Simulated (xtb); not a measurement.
# C3H8GeO (SMILES [GeH3][O]C1CC1): GFN0-xTB

Aim: the energy change on altering one bond length of C3H8GeO at GFN0-xTB, from 2 runs. 

The calculation is run with xtb 6.7.1.

10 further runs of the same task are left out: 10 set aside as unsound or not needed.

**1. The molecule**

C3H8GeO has 13 atoms, charge 0, and is taken as a singlet. SMILES: `[GeH3][O]C1CC1`. The shape comes from GFN2-xTB, which is rough for such elements, and wasn't checked as a minimum. This is one conformer, not always the lowest.

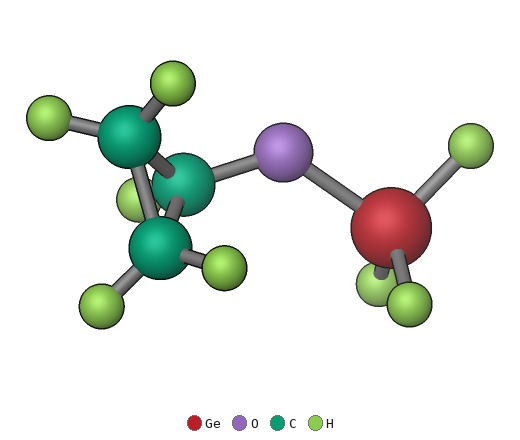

Viewed from a chosen angle; germanium red, oxygen purple, carbon teal, hydrogen green.

**2. Energy and forces at GFN0-xTB**

Input file input.inp:

```
$chrg 0
$spin 0
$end
```

Input file in.coord:

```
$coord angs
    -2.1423600     0.5976700     0.0746800  Ge
    -0.5656400     0.4408600     0.8080800  O
     0.4342400    -0.4794500     0.5140600  C
     1.0775900    -0.4968400    -0.8375900  C
     1.8275300     0.0398000     0.3479500  C
    -2.6150400     1.8263400     0.7665100  H
    -2.0256600     0.7657500    -1.4155300  H
    -2.9923300    -0.6072100     0.3742300  H
     0.3028500    -1.4299900     1.0229900  H
     0.7187900     0.2191000    -1.5626300  H
     1.3732300    -1.4464200    -1.2569800  H
     2.6442600    -0.5374500     0.7528500  H
     1.9625500     1.1078300     0.4113800  H
$end
```

Launch:

```bash
xtb --grad --gfn 0 --json -I input.inp -- in.coord > run.log
```

What it wrote:

```text
* xtb version 6.7.1
[...]
          :  # basis functions                  42          :
[...]
          :  # electrons                        30          :
[...]
 Zeroth order Hamiltonian       ...        0 min,  0.001 sec ( 15.223%)
[...]
         ::                     SUMMARY                     ::
         :::::::::::::::::::::::::::::::::::::::::::::::::::::
         :: total energy             -16.098745477840 Eh    ::
         :: gradient norm              0.020062466067 Eh/a0 ::
         :: HOMO-LUMO gap              6.569020453956 eV    ::
         ::.................................................::
         :: H0 energy                -16.153350444344 Eh    ::
         :: repulsion energy           0.189922542539 Eh    ::
         :: electrostat energy        -0.119868229672 Eh    ::
         :: -> Gsolv                   0.000000000000 Eh    ::
         ::    -> Gsasa                0.000000000000 Eh    ::
         ::    -> Gshift               0.000000000000 Eh    ::
         :: dispersion energy         -0.003295753256 Eh    ::
         :: short-range corr.         -0.012153593107 Eh    ::
         :: add. restraining           0.000000000000 Eh    ::
         :: total charge               0.000000000000 e     ::
         :::::::::::::::::::::::::::::::::::::::::::::::::::::
[...]
        15        2.0000           -0.4154761             -11.3057 (HOMO)
        16                         -0.1740690              -4.7367 (LUMO)
[...]
     #   Z          covCN         q      C6AA      α(0)
     1  32          3.643     0.688   172.962    23.473
     2   8          1.632    -0.574    24.369     6.677
     3   6          3.779     0.291    18.203     6.152
     4   6          3.805    -0.257    28.728     7.724
     5   6          3.806    -0.207    27.512     7.558
     6   1          0.940    -0.107     5.817     3.771
     7   1          0.937    -0.128     6.639     4.028
     8   1          0.937    -0.125     6.513     3.990
     9   1          0.925     0.010     2.891     2.659
    10   1          0.926     0.111     1.686     2.030
    11   1          0.926     0.093     1.851     2.128
    12   1          0.926     0.087     1.913     2.163
    13   1          0.926     0.118     1.627     1.994
[...]
     #   Z sym  total        # sym  WBO       # sym  WBO       # sym  WBO
 ---------------------------------------------------------------------------
     1  32      3.850 --     2      1.073     6      0.901     7      0.901
                             8      0.899
     2   8      2.240 --     1      1.073     3      0.989
     3   6      3.920 --     2      0.989     5      0.973     4      0.969
                             9      0.966
     4   6      3.940 --    11      0.979     5      0.974     3      0.969
                            10      0.968
     5   6      3.942 --    12      0.980    13      0.976     4      0.974
                             3      0.973
     6   1      0.971 --     1      0.901
     7   1      0.972 --     1      0.901
     8   1      0.972 --     1      0.899
     9   1      0.994 --     3      0.966
[...]
          | TOTAL ENERGY              -16.098745477840 Eh   |
          | GRADIENT NORM               0.020062466067 Eh/α |
          | HOMO-LUMO GAP               6.569020453956 eV   |
           -------------------------------------------------
[...]
```

Standard error:

```text
normal termination of xtb
```

It took 0.034 s on 1 thread of Arm Neoverse N1, shared host.

**3. The distorted shape**

Input file input.xyz:

```xyz
13
start
Ge    -2.23106500     0.88258500     0.20051500
O     -0.65434500     0.72577500     0.93391500
C      0.34553500    -0.19453500     0.63989500
C      0.98888500    -0.21192500    -0.71175500
C      1.73882500     0.32471500     0.47378500
H     -2.70374500     2.11125500     0.89234500
H     -2.11436500     1.05066500    -1.28969500
H     -3.08103500    -0.32229500     0.50006500
H      0.21414500    -1.14507500     1.14882500
H      0.63008500     0.50401500    -1.43679500
H      1.37323000    -1.44642000    -1.25698000
H      2.55555500    -0.25253500     0.87868500
H      1.87384500     1.39274500     0.53721500
```

Launch:

```bash
xtb input.xyz --grad --gfn 0 --chrg 0 --uhf 0 > out.txt 2> xtb.err
```

What it wrote, cut to the lines that bear on the results:

```text
* xtb version 6.7.1
[...]
          :  # basis functions                  42          :
[...]
          :  # electrons                        30          :
[...]
 Zeroth order Hamiltonian       ...        0 min,  0.001 sec ( 15.567%)
[...]
         ::                     SUMMARY                     ::
         :::::::::::::::::::::::::::::::::::::::::::::::::::::
         :: total energy             -16.064392643957 Eh    ::
         :: gradient norm              0.098858898805 Eh/a0 ::
         :: HOMO-LUMO gap              6.102004811703 eV    ::
         ::.................................................::
         :: H0 energy                -16.099349243522 Eh    ::
         :: repulsion energy           0.170862639519 Eh    ::
         :: electrostat energy        -0.120361571379 Eh    ::
         :: -> Gsolv                   0.000000000000 Eh    ::
         ::    -> Gsasa                0.000000000000 Eh    ::
         ::    -> Gshift               0.000000000000 Eh    ::
         :: dispersion energy         -0.003390875488 Eh    ::
         :: short-range corr.         -0.012153593088 Eh    ::
         :: add. restraining           0.000000000000 Eh    ::
         :: total charge              -0.000000000000 e     ::
         :::::::::::::::::::::::::::::::::::::::::::::::::::::
[...]
        15        2.0000           -0.4158556             -11.3160 (HOMO)
        16                         -0.1916111              -5.2140 (LUMO)
[...]
          | TOTAL ENERGY              -16.064392643957 Eh   |
          | GRADIENT NORM               0.098858898805 Eh/α |
          | HOMO-LUMO GAP               6.102004811703 eV   |
           -------------------------------------------------
[...]
```

Standard error:

```text
normal termination of xtb
```

Wall time 0.034 s (1 thread of Arm Neoverse N1, shared host).

**4. Outcome**

Level: GFN0-xTB.

| quantity | value |
| --- | --- |
| first shape: total energy | -16.09875 Eh |
| first shape: dipole moment | 1.04 D |
| first shape: HOMO energy | -11.31 eV |
| first shape: LUMO energy | -4.74 eV |
| first shape: HOMO–LUMO gap | 6.57 eV |
| first shape: dispersion energy | -8.65 kJ/mol |
| first shape: largest force on an atom | 0.635 eV/Å |
| first shape: mean polarisability (D4 model) | 74.3 bohr³ |
| distorted shape: total energy | -16.06439 Eh |
| distorted shape: dipole moment | 0.59 D |
| distorted shape: HOMO energy | -11.32 eV |
| distorted shape: LUMO energy | -5.21 eV |
| distorted shape: HOMO–LUMO gap | 6.10 eV |
| distorted shape: dispersion energy | -8.90 kJ/mol |
| distorted shape: largest force on an atom | 3.954 eV/Å |
| distorted shape: mean polarisability (D4 model) | 76.1 bohr³ |
| energy change with the C4–H11 bond stretched from 1.079 to 1.403 Å | 0.935 eV |

What this shows: With the C4–H11 bond stretched from 1.079 to 1.403 Å the energy rises by 0.93 eV (90.2 kJ/mol). The first shape isn't relaxed at this level, so the change isn't measured from a minimum. The largest force (first shape) is 0.64 eV/Å: the shape isn't a stationary point for this species at this level.
